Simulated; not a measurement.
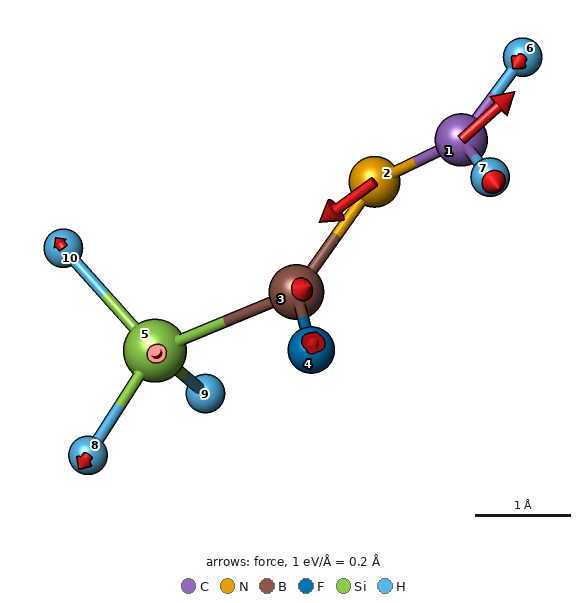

Starting geometry of CH$_{5}$BFNSi (coarse preliminary run) with the computed forces as red arrows. Style: ball-and-stick. Shown from a free direction.

The start comes from a force field.

Level of theory: RKS PBE-D4/def2-SVP.

Input file:
```yaml
crystal:
  periodic: [false, false, false]
  atoms:
    - {symbol: C, position_ang: [-1.167200, 1.228400, -1.464700]}
    - {symbol: N, position_ang: [-0.436700, 0.995500, -0.495900]}
    - {symbol: B, position_ang: [-0.108100, -0.417900, -0.123600]}
    - {symbol: F, position_ang: [-0.535700, -1.534400, -0.847700]}
    - {symbol: Si, position_ang: [1.117100, -0.740900, 1.370500]}
    - {symbol: H, position_ang: [-1.438300, 2.324800, -1.709900]}
    - {symbol: H, position_ang: [-1.638300, 0.495200, -2.082000]}
    - {symbol: H, position_ang: [1.348000, -2.163500, 1.557800]}
    - {symbol: H, position_ang: [0.528700, -0.147600, 2.650700]}
    - {symbol: H, position_ang: [2.413700, -0.090700, 1.147800]}
basis:
  gaussian: {orbitals: def2-SVP}
hamiltonian: {xc: pbe, dispersion: d4}
relax: {f_tol: 0.03, max_steps: 200}
```

Run as
```bash
dft run in.yaml --threads 4 --pin off --events-out ev --progress --plain --max-ram 10444MiB
```

### What follows when this structure is relaxed?

It isn't relaxed: the largest force vector, on N atoms, is 3.88 eV/Å. The final displacements have little in common with the starting forces (cosine between the two patterns −0.08). H7 moves most after the best rigid fit: 1.49 Å. By element the largest moves are H 1.49 Å, F 1.46 Å, N 0.84 Å, B 0.62 Å, C 0.33 Å, Si 0.14 Å. Some distances before and after: N2–B3 1.498 → 1.377 Å, B3–Si5 1.959 → 2.039 Å, Si5–H8 1.453 → 1.509 Å, C1–H7 1.068 → 1.115 Å. Bond angles that change, for instance: C1–N2–B3 120.2° → 175.3°, F4–B3–Si5 117.0° → 121.2°, N2–C1–H7 125.8° → 121.9°. Among other motions, groups turn about B3–Si5 by about 60°. After 18 accepted moves (20 points after the start) the energy has fallen by 1.026 eV. Largest force component: 3.1 eV/Å at the start, 0.0087 eV/Å at the end. The line search rejected the trial steps at points 2, 19 of the run, counted from 0. Cost: 22 s on 4 threads of Arm Neoverse V2 (shared host).
